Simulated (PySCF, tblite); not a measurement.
# SiBH₅: bond homolysis, EPR parameters

What do calculations give for the bond homolysis, EPR parameters of SiBH₅ (`B[SiH3]`)?

Programs: tblite 0.8.0 and PySCF 2.14.0, with routines of our own; each step states its level. All values are computed. Atoms count from 0.

### Step 1. The system as given

7 atoms, charge 0, multiplicity 1; geometry from: start built from the parent or by distance geometry.

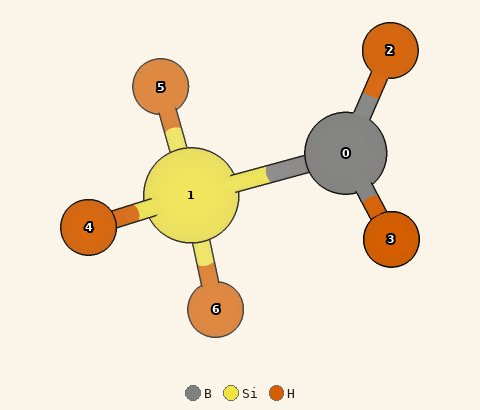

The starting geometry (boron grey, silicon yellow, hydrogen orange).

### Step 2. Relaxing the molecule with GFN2-xTB

What the job is given:

```
{"job": {"kind": "relax", "xc": "GFN2-xTB", "basis": "xTB"}, "charge": 0, "multiplicity": 1}
B      1.165600    -0.076000     0.006600
Si    -0.806300     0.096500    -0.019000
H      1.884400     0.858900    -0.005600
H      1.555000    -1.174900    -0.015300
H     -1.320000    -0.410700     1.292500
H     -1.127000     1.492000    -0.253200
H     -1.345100    -0.776000    -1.060100
```

The run is started by

```sh
$ OMP_NUM_THREADS=1 python redox_run.py task.json out
```

The driver reads the jobs from task.json and runs them one after another.

What it wrote:

```text
step      E/eV     max force
  0    -148.88796    1.144
  1    -148.91634    0.602
  2    -148.94211    0.400
  3    -148.95313    0.442
  4    -148.98270    0.513
  5    -148.99610    0.387
  6    -149.00469    0.214
  7    -149.00760    0.192
  8    -149.00951    0.123
  9    -149.01012    0.065
 10    -149.01036    0.041
 11    -149.01050    0.048
 12    -149.01064    0.040
 13    -149.01077    0.033
 14    -149.01084    0.019
 15    -149.01086    0.011
 16    -149.01087    0.012
 17    -149.01088    0.014
 18    -149.01090    0.022
 19    -149.01093    0.023
 20    -149.01095    0.014
 21    -149.01096    0.011
 22    -149.01097    0.011
 23    -149.01098    0.013
 24    -149.01099    0.011
 25    -149.01099    0.005
```

Along the way:

| step | energy from step 0 (eV) | largest force (eV/Å) |
| --- | --- | --- |
| 0 | 0.0000 | 1.1442 |
| 1 | -0.0284 | 0.6018 |
| 2 | -0.0542 | 0.4002 |
| 3 | -0.0652 | 0.4423 |
| 4 | -0.0947 | 0.5133 |
| 5 | -0.1081 | 0.3872 |
| 6 | -0.1167 | 0.2139 |
| 7 | -0.1196 | 0.1925 |
| 8 | -0.1216 | 0.1226 |
| 9 | -0.1222 | 0.0647 |
| 10 | -0.1224 | 0.0414 |
| 11 | -0.1225 | 0.0475 |
| 12 | -0.1227 | 0.0399 |
| 13 | -0.1228 | 0.0326 |
| 14 | -0.1229 | 0.0190 |
| 15 | -0.1229 | 0.0112 |
| 16 | -0.1229 | 0.0119 |
| 17 | -0.1229 | 0.0140 |
| 18 | -0.1229 | 0.0222 |
| 19 | -0.1230 | 0.0229 |
| 20 | -0.1230 | 0.0139 |
| 21 | -0.1230 | 0.0108 |
| 22 | -0.1230 | 0.0108 |
| 23 | -0.1230 | 0.0127 |
| 24 | -0.1230 | 0.0110 |
| 25 | -0.1230 | 0.0046 |

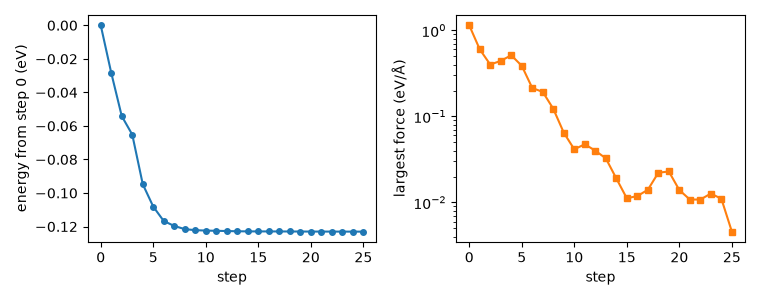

Energy and largest force along the relaxation.

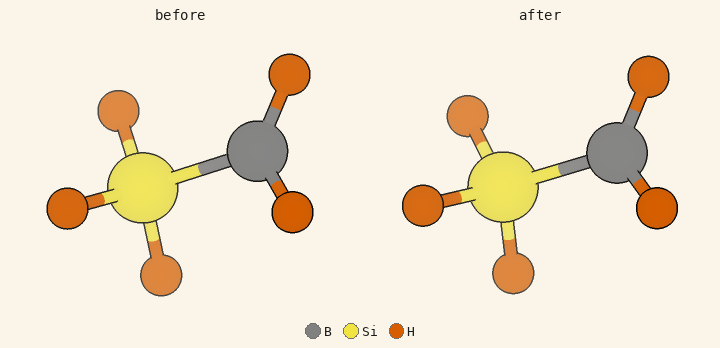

The geometry before (left) and after (right).

Close pairs (by a distance rule), those that changed most:

| bond | before (Å) | after (Å) | change (Å) |
| --- | --- | --- | --- |
| B0–Si1 | 1.980 | 1.956 | -0.024 |
| Si1–H4 | 1.497 | 1.474 | -0.023 |
| Si1–H5 | 1.451 | 1.471 | +0.020 |
| Si1–H6 | 1.461 | 1.472 | +0.011 |
| B0–H2 | 1.179 | 1.170 | -0.009 |
| B0–H3 | 1.166 | 1.171 | +0.005 |

The final coordinates are the input of the step that follows.

### Step 3. Infrared spectrum with GFN2-xTB

What the job is given:

```
{"job": {"kind": "ir", "xc": "GFN2-xTB", "basis": "xTB"}, "charge": 0, "multiplicity": 1}
B      1.192493    -0.112468    -0.005788
Si    -0.752989     0.087693    -0.019000
H      1.914917     0.808131     0.006793
H      1.693306    -1.170637    -0.000331
H     -1.363061    -0.339440     1.252531
H     -1.257600     1.453063    -0.232153
H     -1.420399    -0.716533    -1.056207
```

What it wrote:

```text
mode    cm-1     km/mol
  1     -14.4      0.03
  2     395.6     44.69
  3     447.9     42.11
  4     689.9      3.56
  5     694.4     23.54
  6     748.6     29.93
  7     803.6    219.26
  8     828.2    318.57
  9     841.6    205.06
 10    1193.0     30.99
 11    2178.5    376.29
 12    2190.0    385.04
 13    2208.6    236.32
 14    2642.3     55.35
 15    2669.3    127.26
ZPE 110.929  H(298)-E 126.229  G(298)-E 43.184 kJ/mol  S 278.54 J/(mol K)
```

Which atoms move in the most intense modes:

| cm⁻¹ | km/mol | atoms |
| --- | --- | --- |
| 804 | 219.3 | H4 48 %, H6 46 % |
| 828 | 318.6 | H4 45 %, H5 43 % |
| 842 | 205.1 | H5 50 %, H6 43 % |
| 2178 | 376.3 | H4 92 % |
| 2190 | 385.0 | H6 85 % |
| 2209 | 236.3 | H5 86 % |
| 2642 | 55.4 | H3 54 %, H2 41 % |
| 2669 | 127.3 | H2 51 %, H3 38 %, B0 11 % |

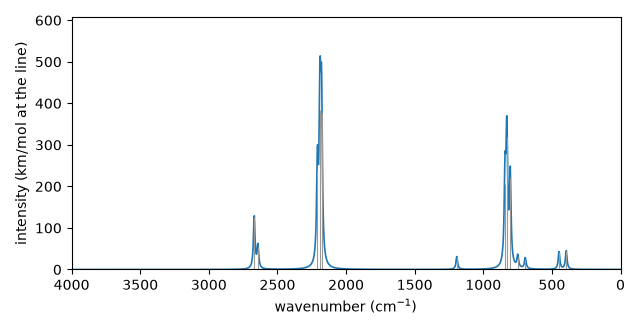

The infrared spectrum from these modes, unscaled. Lines are broadened to a width of 14 cm⁻¹ (Lorentzian).

### Step 4. Relaxing the molecule at PBE0-D3(BJ)/def2-SVP

Settings changed since step 3:

```diff
@@ -1,2 +1,2 @@
-{"job": {"kind": "ir", "xc": "GFN2-xTB", "basis": "xTB"}, "charge": 0, "multiplicity": 1}
+{"job": {"xc": "PBE0", "basis": "def2-SVP", "d3": "d3bj", "grid": 1, "kind": "geom"}, "charge": 0, "multiplicity": 1}
 B      1.192493    -0.112468    -0.005788
```

What it wrote:

```text
step   0  E = -317.00971698  max force = 0.017773
step   1  E = -317.01367874  max force = 0.001321
step   2  E = -317.01372614  max force = 0.000334
step   3  E = -317.01373052  max force = 0.000083
optimisation converged
```

It took 2.3 s on 1 thread of Arm Neoverse V2, shared host.

Relaxation path:

| step | energy from step 0 (eV) | largest force component (eV/Å) |
| --- | --- | --- |
| 0 | 0.0000 | 0.9139 |
| 1 | -0.1078 | 0.0679 |
| 2 | -0.1091 | 0.0172 |
| 3 | -0.1092 | 0.0043 |

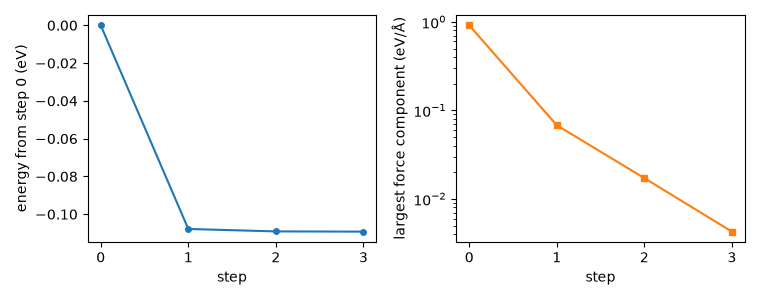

Energy and force, step by step.

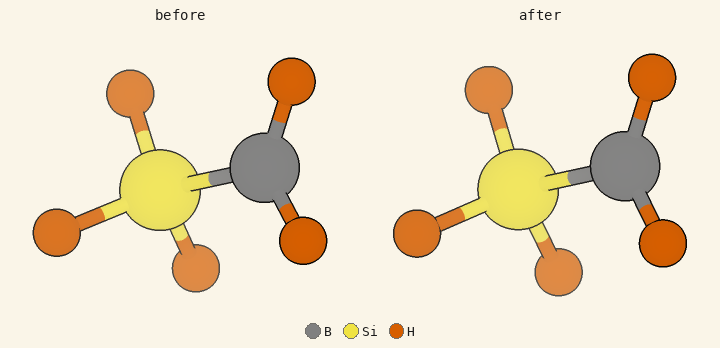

The geometry before (left) and after (right).

Distances of close pairs at the start and the end, largest changes first:

| bond | before (Å) | after (Å) | change (Å) |
| --- | --- | --- | --- |
| B0–Si1 | 1.956 | 2.016 | +0.060 |
| B0–H3 | 1.171 | 1.209 | +0.039 |
| B0–H2 | 1.170 | 1.208 | +0.038 |
| Si1–H4 | 1.474 | 1.502 | +0.028 |
| Si1–H6 | 1.472 | 1.499 | +0.026 |
| Si1–H5 | 1.471 | 1.496 | +0.024 |

The end geometry stands in the next job.

| at the end point | value |
| --- | --- |
| point group (found at 0.08 Å tolerance) | C1 |
| rotational constants (GHz, main isotopes) | 62.734, 10.666, 10.195 |
| dipole moment (D) | 0.43 |

### Step 5. Harmonic vibrations (SiBH5): PBE0-D3(BJ)/def2-SVP

What the job is given:

```
{"job": {"xc": "PBE0", "basis": "def2-SVP", "d3": "d3bj", "grid": 2, "kind": "hessian"}, "charge": 0, "multiplicity": 1}
B      1.200062    -0.098531    -0.007160
Si    -0.804849     0.105689    -0.036623
H      1.957008     0.842470     0.029507
H      1.684327    -1.206520     0.002987
H     -1.320308    -0.367081     1.292535
H     -1.291858     1.503790    -0.248354
H     -1.416322    -0.771821    -1.086559
```

What it wrote:

```text
coarse grid: 5816 points
cycle   1  E = -316.9695823493  dE = -2.871e-01  |g| = 8.557e-02  |ddm| = 2.202e+00
cycle   2  E = -316.9724389767  dE = -2.857e-03  |g| = 1.930e-02  |ddm| = 1.819e-01
cycle   3  E = -316.9725618409  dE = -1.229e-04  |g| = 9.879e-03  |ddm| = 4.601e-02
cycle   4  E = -316.9726000097  dE = -3.817e-05  |g| = 1.469e-03  |ddm| = 1.593e-02
cycle   5  E = -316.9726008973  dE = -8.876e-07  |g| = 3.222e-04  |ddm| = 2.520e-03
final grid: 50000 points
cycle   6  E = -317.0137161083  dE = -6.993e-06  |g| = 1.800e-03  |ddm| = 1.152e-02
cycle   7  E = -317.0137165381  dE = -4.298e-07  |g| = 1.470e-03  |ddm| = 4.248e-03
cycle   8  E = -317.0137174194  dE = -8.813e-07  |g| = 5.548e-05  |ddm| = 1.959e-03
cycle   9  E = -317.0137174209  dE = -1.536e-09  |g| = 1.171e-05  |ddm| = 1.380e-04
cycle  10  E = -317.0137174210  dE = -6.764e-11  |g| = 2.110e-06  |ddm| = 2.721e-05
converged SCF energy = -317.0137174210

mode    cm-1
  1     -60.4
  2     413.1
  3     437.8
  4     636.7
  5     740.6
  6     875.8
  7     901.0
  8     925.6
  9     955.7
 10    1154.9
 11    2193.9
 12    2210.4
 13    2228.4
 14    2581.0
 15    2679.9
ZPE 113.617  H(298)-E 128.388  G(298)-E 47.113 kJ/mol  S 272.60 J/(mol K)
```

It took 15 s on 1 thread of Arm Neoverse V2, shared host; peak memory 0.77 GiB.

Zero-point energy 113.62 kJ/mol (xTB gave 110.93). The log holds an imaginary mode, so this geometry is no minimum and the value is not that of one.

### Step 6. Optimising the geometry at PBE0-D3(BJ)/def2-SVP

What the job is given:

```
{"job": {"xc": "PBE0", "basis": "def2-SVP", "d3": "d3bj", "grid": 1, "kind": "geom"}, "charge": 0, "multiplicity": 1}
B      1.199373    -0.098996    -0.005781
Si    -0.804699     0.104805    -0.040089
H      1.943470     0.846754     0.178833
H      1.696796    -1.202167    -0.119426
H     -1.277424    -0.299908     1.331534
H     -1.284433     1.499443    -0.292884
H     -1.462183    -0.813662    -1.026799
```

What it wrote:

```text
step   0  E = -317.01371290  max force = 0.003471
step   1  E = -317.01233332  max force = 0.018958
step   2  E = -317.01346295  max force = 0.008443
step   3  E = -317.01374673  max force = 0.001182
step   4  E = -317.01375203  max force = 0.000420
optimisation converged
```

Run time: 3.3 s. Hardware: 1 thread of Arm Neoverse V2, shared host.

Along the way: (the energy doesn't fall at every step)

| step | energy from step 0 (eV) | largest force component (eV/Å) |
| --- | --- | --- |
| 0 | 0.0000 | 0.1785 |
| 1 | 0.0375 | 0.9749 |
| 2 | 0.0068 | 0.4342 |
| 3 | -0.0009 | 0.0608 |
| 4 | -0.0011 | 0.0216 |

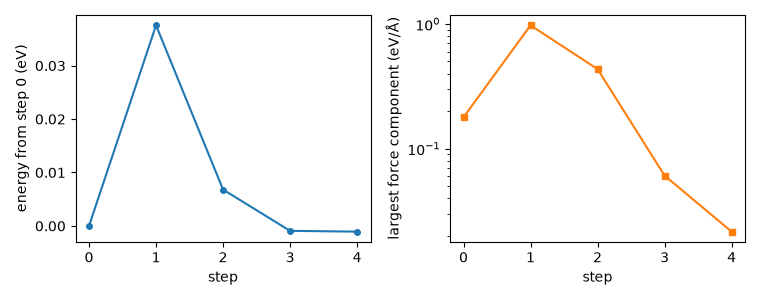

Energy and force, step by step.

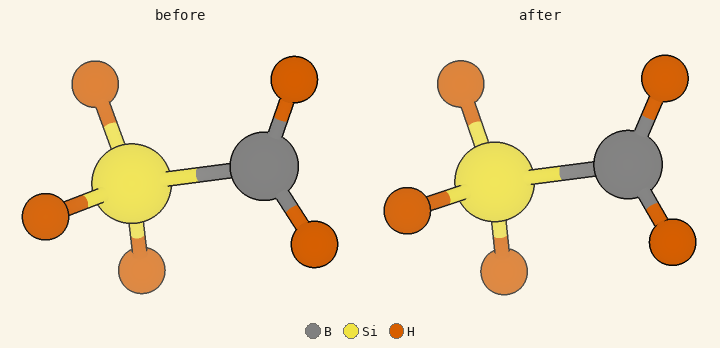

Before and after, at one scale.

Distances of close pairs at the start and the end, largest changes first:

| bond | before (Å) | after (Å) | change (Å) |
| --- | --- | --- | --- |
| B0–H2 | 1.217 | 1.209 | -0.009 |
| B0–H3 | 1.215 | 1.209 | -0.006 |
| Si1–H4 | 1.506 | 1.503 | -0.003 |
| Si1–H6 | 1.500 | 1.498 | -0.002 |
| Si1–H5 | 1.496 | 1.496 | -0.001 |
| B0–Si1 | 2.015 | 2.015 | -0.000 |

The final coordinates are the input of the step that follows.

| at the end point | value |
| --- | --- |
| point group (found at 0.08 Å tolerance) | C1 |
| rotational constants (GHz, main isotopes) | 62.748, 10.672, 10.200 |
| dipole moment (D) | 0.42 |

### Step 7. Harmonic vibrations (SiBH₅): PBE0-D3(BJ)/def2-SVP

What the job is given:

```
{"job": {"xc": "PBE0", "basis": "def2-SVP", "d3": "d3bj", "grid": 2, "kind": "hessian"}, "charge": 0, "multiplicity": 1}
B      1.198481    -0.098566    -0.011824
Si    -0.805779     0.104537    -0.027439
H      1.949904     0.847455     0.027207
H      1.693495    -1.201693     0.000254
H     -1.280102    -0.245668     1.354921
H     -1.289225     1.484869    -0.340901
H     -1.455946    -0.854631    -0.976862
```

What it wrote:

```text
coarse grid: 5816 points
cycle   1  E = -316.9696013512  dE = -2.869e-01  |g| = 8.565e-02  |ddm| = 2.202e+00
cycle   2  E = -316.9724605309  dE = -2.859e-03  |g| = 1.964e-02  |ddm| = 1.823e-01
cycle   3  E = -316.9725873822  dE = -1.269e-04  |g| = 1.009e-02  |ddm| = 4.680e-02
cycle   4  E = -316.9726273457  dE = -3.996e-05  |g| = 1.469e-03  |ddm| = 1.620e-02
cycle   5  E = -316.9726282314  dE = -8.857e-07  |g| = 3.255e-04  |ddm| = 2.506e-03
final grid: 50000 points
cycle   6  E = -317.0137382125  dE = -7.108e-06  |g| = 1.799e-03  |ddm| = 1.222e-02
cycle   7  E = -317.0137386427  dE = -4.302e-07  |g| = 1.468e-03  |ddm| = 4.240e-03
cycle   8  E = -317.0137395209  dE = -8.783e-07  |g| = 5.622e-05  |ddm| = 1.956e-03
cycle   9  E = -317.0137395225  dE = -1.586e-09  |g| = 1.187e-05  |ddm| = 1.393e-04
cycle  10  E = -317.0137395226  dE = -6.946e-11  |g| = 2.168e-06  |ddm| = 2.814e-05
converged SCF energy = -317.0137395226

mode    cm-1
  1     -16.4
  2     406.8
  3     438.3
  4     638.7
  5     740.7
  6     874.9
  7     902.9
  8     923.8
  9     956.7
 10    1155.8
 11    2189.5
 12    2214.2
 13    2227.4
 14    2580.1
 15    2677.7
ZPE 113.309  H(298)-E 128.338  G(298)-E 45.589 kJ/mol  S 277.54 J/(mol K)
```

Wall time 17 s (1 thread of Arm Neoverse V2, shared host); peak memory 0.77 GiB.

Zero-point energy 113.31 kJ/mol (xTB gave 110.93). The log holds an imaginary mode, so this geometry is no minimum and the value is not that of one.

### Step 8. Single point (SiBH₅): M06-2X/def2-TZVP

Geometry: PBE0-D3(BJ)/def2-SVP.

Settings changed since step 7:

```diff
@@ -1,2 +1,2 @@
-{"job": {"xc": "PBE0", "basis": "def2-SVP", "d3": "d3bj", "grid": 2, "kind": "hessian"}, "charge": 0, "multiplicity": 1}
+{"job": {"kind": "sp", "xc": "M06-2X", "basis": "def2-TZVP", "grid": 3}, "charge": 0, "multiplicity": 1}
 B      1.198481    -0.098566    -0.011824
```

What it wrote:

```text
coarse grid: 23952 points
cycle   1  E = -317.2572447221  dE = -2.580e-01  |g| = 1.368e-01  |ddm| = 1.640e+00
cycle   2  E = -317.2646370846  dE = -7.392e-03  |g| = 3.803e-02  |ddm| = 1.778e-01
cycle   3  E = -317.2650618363  dE = -4.248e-04  |g| = 1.575e-02  |ddm| = 5.569e-02
cycle   4  E = -317.2651200519  dE = -5.822e-05  |g| = 1.329e-03  |ddm| = 1.433e-02
cycle   5  E = -317.2651214518  dE = -1.400e-06  |g| = 4.754e-04  |ddm| = 2.156e-03
final grid: 82272 points
cycle   6  E = -317.2648198770  dE = -5.555e-06  |g| = 1.225e-03  |ddm| = 4.965e-03
cycle   7  E = -317.2648201020  dE = -2.250e-07  |g| = 5.216e-04  |ddm| = 1.174e-03
cycle   8  E = -317.2648201521  dE = -5.009e-08  |g| = 6.601e-05  |ddm| = 3.891e-04
cycle   9  E = -317.2648201543  dE = -2.260e-09  |g| = 2.265e-05  |ddm| = 9.596e-05
converged SCF energy = -317.2648201543
```

Wall time 3.4 s (1 thread of Arm Neoverse V2, shared host).

(Part 1 of 4 ends here.)
